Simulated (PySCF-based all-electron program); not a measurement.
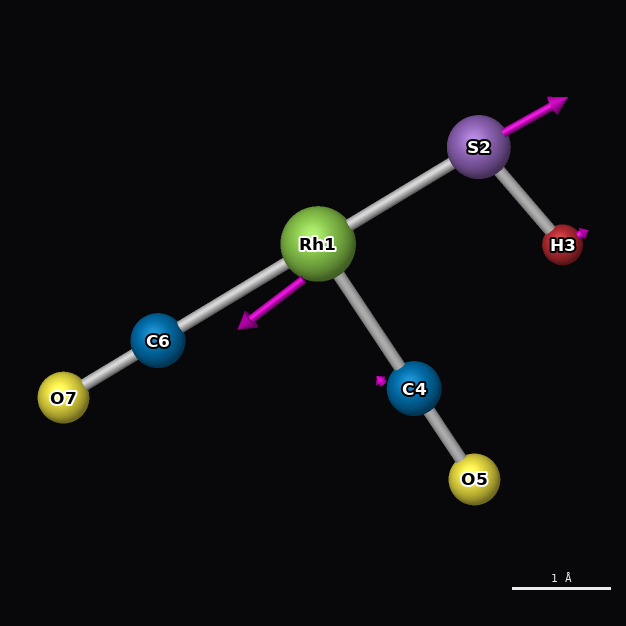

Arrows show the forces on the atoms, 0.1 Å of arrow for 1 eV/Å; forces under a tenth of the largest aren't drawn. Charge 0, singlet. Level of theory: PBE, all-electron, scalar-relativistic (Koelling-Harmon), large uncontracted Gaussian sets (PySCF-based all-electron program).

Question: On which atom is the force largest, and how large is it?

Answer: On Rh1: 8.70 eV/Å.

Question: Which bond do the forces act along most?

Answer: Rh1–S2, now 1.955 Å: the forces push its atoms apart, so a first step downhill lengthens it.

List the force components in the frame of the picture (x right, y up, z towards the viewer), in eV/Å.

| atom | Fx | Fy | Fz |
| --- | --- | --- | --- |
| Rh1 | −6.79 | −5.15 | −1.75 |
| S2 | 6.61 | 3.70 | 1.30 |
| H3 | 1.04 | 0.59 | 0.21 |
| C4 | −0.71 | 0.78 | 0.22 |
| O5 | 0.16 | −0.26 | −0.07 |
| C6 | −0.12 | 0.65 | 0.19 |
| O7 | −0.19 | −0.30 | −0.10 |
